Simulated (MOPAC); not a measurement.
# CH3CrF4N− ([Cr(NMe)F4]-): PM6-D3H4X (COSMO methanol)

What is the energy difference between two shapes of CH3CrF4N− ([Cr(NMe)F4]-) at PM6-D3H4X (COSMO methanol)? 

The results are computed with MOPAC 23.2.5.

8 further runs of the same task are left out: 4 that didn't finish, 4 set aside as unsound or not needed.

### Step 1. The system as given

CH3CrF4N−: 10 atoms, total charge -1, spin state doublet. SMILES: `C[N]=[Cr-]([F])([F])([F])[F]`. Geometry: a GFN2-xTB relaxation, a rough one for these elements and not checked as a minimum.

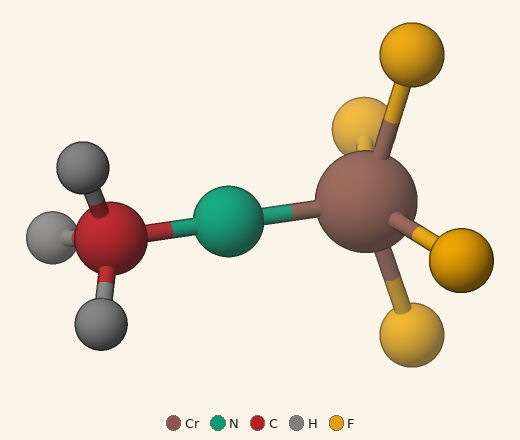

The structure, seen from a chosen angle (chromium brown, nitrogen teal, carbon red, hydrogen grey, fluorine amber).

### Step 2. The energy at PM6-D3H4X (COSMO methanol)

Input file mol.mop:

```
CHARGE=-1 1SCF EPS=32.6 UHF DOUBLET PM6-D3H4X AUX(PRECISION=9) THREADS=1
[Cr(NMe)F4]-

Cr     0.006810 +1     0.008720 +1    -1.270850 +1
N     -0.003960 +1    -0.001490 +1     0.365620 +1
C     -0.010330 +1    -0.011810 +1     1.760120 +1
H     -1.032210 +1     0.131150 +1     2.137030 +1
H      0.371660 +1    -0.970990 +1     2.135210 +1
H      0.624120 +1     0.795930 +1     2.149490 +1
F      1.773590 +1     0.017610 +1    -1.803200 +1
F      0.005870 +1     1.771730 +1    -1.813670 +1
F     -1.752950 +1     0.006200 +1    -1.824750 +1
F      0.017400 +1    -1.747050 +1    -1.834990 +1
```

Run with:

```console
$ mopac mol.mop
```

mol.out:

```text
MOPAC v23.2.5
PM6-D3H4X CALCULATION RESULTS
[...]
           Empirical Formula: C H3 N Cr F4  =    10 atoms
      MOLECULAR POINT GROUP   :   C1
[...]
     SCF FIELD WAS ACHIEVED
[...]
          FINAL HEAT OF FORMATION =       -410.05514 KCAL/MOL =   -1715.67069 KJ/MOL
          VAN DER WAALS AREA      =        138.68 SQUARE ANGSTROMS
          DIELECTRIC ENERGY       =         -3.31409 EV
          COSMO AREA              =        138.68 SQUARE ANGSTROMS
          COSMO VOLUME            =        126.62 CUBIC ANGSTROMS
          IONIZATION POTENTIAL    =          8.443209 EV
          ALPHA SOMO LUMO (EV)    =         -8.443  0.849
          BETA  SOMO LUMO (EV)    =        -10.257  0.751
          NO. OF ALPHA ELECTRONS  =         24
          NO. OF BETA  ELECTRONS  =         23
          MOLECULAR WEIGHT        =        157.0310         POINT GROUP:  C1
[...]
                             CARTESIAN COORDINATES
   1   Cr        0.006810000     0.008720000    -1.270850000
   2    N       -0.003960000    -0.001490000     0.365620000
   3    C       -0.010330000    -0.011810000     1.760120000
   4    H       -1.032210000     0.131150000     2.137030000
   5    H        0.371660000    -0.970990000     2.135210000
   6    H        0.624120000     0.795930000     2.149490000
   7    F        1.773590000     0.017610000    -1.803200000
   8    F        0.005870000     1.771730000    -1.813670000
   9    F       -1.752950000     0.006200000    -1.824750000
  10    F        0.017400000    -1.747050000    -1.834990000
           Empirical Formula: C H3 N Cr F4  =    10 atoms
[...]
              NET ATOMIC CHARGES AND DIPOLE CONTRIBUTIONS
  ATOM NO.   TYPE          CHARGE      No. of ELECS.   s-Pop       p-Pop       d-Pop
    1         Cr           1.437193        4.5628     0.19134     0.28457     4.08690
    2          N          -0.228269        5.2283     1.61260     3.61567
    3          C          -0.343851        4.3439     1.07608     3.26778
    4          H           0.186601        0.8134     0.81340
    5          H           0.185948        0.8141     0.81405
    6          H           0.186561        0.8134     0.81344
    7          F          -0.606607        7.6066     1.95552     5.65109
    8          F          -0.605812        7.6058     1.95550     5.65031
    9          F          -0.606308        7.6063     1.95548     5.65083
   10          F          -0.605455        7.6055     1.95546     5.64999
 DIPOLE           X         Y         Z       TOTAL
 POINT-CHG.    -0.066    -0.064     9.601     9.602
 HYBRID         0.007     0.005    -0.979     0.979
 SUM           -0.059    -0.059     8.622     8.622
[...]
                    (S**2)  =    0.844616
[...]
 * JOB ENDED NORMALLY *
[...]
```

Wall time 0.08 s (1 thread of Arm Neoverse N1, shared host).

### Step 3. The distorted shape

Input file run.mop:

```
pm6-d3h4x eps=32.6 doublet uhf 1scf charge=-1 threads=1 aux(precision=6)
CH3CrF4N energy
C[N]=[Cr-]([F])([F])([F])[F]
Cr     0.015776 1     0.012449 1    -1.349466 1
N     -0.205406 1     0.031635 1     0.272814 1
C     -0.096232 1    -0.039856 1     1.777447 1
H     -1.011278 1    -0.052785 1     2.262023 1
H      0.246067 1    -1.059719 1     2.297593 1
H      0.525087 1     0.902697 1     2.224158 1
F      1.817615 1    -0.071725 1    -1.764144 1
F     -0.196028 1     1.859519 1    -1.977010 1
F     -1.575845 1    -0.008464 1    -1.710798 1
F     -0.021244 1    -1.805859 1    -1.682857 1
```

Run with:

```console
$ mopac run.mop
```

run.out:

```text
MOPAC v23.2.5
PM6-D3H4X CALCULATION RESULTS
[...]
           Empirical Formula: C H3 N Cr F4  =    10 atoms
      MOLECULAR POINT GROUP   :   C1
[...]
     SCF FIELD WAS ACHIEVED
[...]
          FINAL HEAT OF FORMATION =       -387.50726 KCAL/MOL =   -1621.33037 KJ/MOL
          VAN DER WAALS AREA      =        141.36 SQUARE ANGSTROMS
          DIELECTRIC ENERGY       =         -3.26227 EV
          COSMO AREA              =        141.36 SQUARE ANGSTROMS
          COSMO VOLUME            =        128.57 CUBIC ANGSTROMS
          IONIZATION POTENTIAL    =          8.035644 EV
          ALPHA SOMO LUMO (EV)    =         -8.036  0.740
          BETA  SOMO LUMO (EV)    =        -10.169  0.906
          NO. OF ALPHA ELECTRONS  =         24
          NO. OF BETA  ELECTRONS  =         23
          MOLECULAR WEIGHT        =        157.0310         POINT GROUP:  C1
[...]
                             CARTESIAN COORDINATES
   1   Cr        0.015776000     0.012449000    -1.349466000
   2    N       -0.205406000     0.031635000     0.272814000
   3    C       -0.096232000    -0.039856000     1.777447000
   4    H       -1.011278000    -0.052785000     2.262023000
   5    H        0.246067000    -1.059719000     2.297593000
   6    H        0.525087000     0.902697000     2.224158000
   7    F        1.817615000    -0.071725000    -1.764144000
   8    F       -0.196028000     1.859519000    -1.977010000
   9    F       -1.575845000    -0.008464000    -1.710798000
  10    F       -0.021244000    -1.805859000    -1.682857000
           Empirical Formula: C H3 N Cr F4  =    10 atoms
[...]
              NET ATOMIC CHARGES AND DIPOLE CONTRIBUTIONS
  ATOM NO.   TYPE          CHARGE      No. of ELECS.   s-Pop       p-Pop       d-Pop
    1         Cr           1.419795        4.5802     0.21112     0.27423     4.09485
    2          N          -0.253408        5.2534     1.64639     3.60702
    3          C          -0.345105        4.3451     1.09796     3.24715
    4          H           0.156467        0.8435     0.84353
    5          H           0.200928        0.7991     0.79907
    6          H           0.204476        0.7955     0.79552
    7          F          -0.650975        7.6510     1.95607     5.69491
    8          F          -0.692979        7.6930     1.96370     5.72928
    9          F          -0.446964        7.4470     1.93300     5.51397
   10          F          -0.592235        7.5922     1.95568     5.63655
 DIPOLE           X         Y         Z       TOTAL
 POINT-CHG.    -1.168    -0.877     8.864     8.983
 HYBRID         0.120    -0.065    -0.933     0.943
 SUM           -1.049    -0.942     7.931     8.055
[...]
                    (S**2)  =    0.846418
[...]
 * JOB ENDED NORMALLY *
[...]
```

It took 0.08 s on 1 thread of Arm Neoverse N1, shared host.

### Step 4. What came out

Level: PM6-D3H4X (COSMO methanol).

```
                                   quantity            value
    first shape: HOMO energy (over α and β)         -8.44 eV
    first shape: LUMO energy (over α and β)          0.75 eV
             first shape: heat of formation  -410.1 kcal/mol
                          first shape: ⟨S²⟩            0.845
distorted shape: HOMO energy (over α and β)         -8.04 eV
distorted shape: LUMO energy (over α and β)          0.74 eV
         distorted shape: heat of formation  -387.5 kcal/mol
                      distorted shape: ⟨S²⟩            0.846
     energy change with the atoms displaced         0.978 eV
```

With the atoms displaced the energy rises by 0.98 eV (94.3 kJ/mol). The first shape isn't relaxed at this level, so the change isn't measured from a minimum.
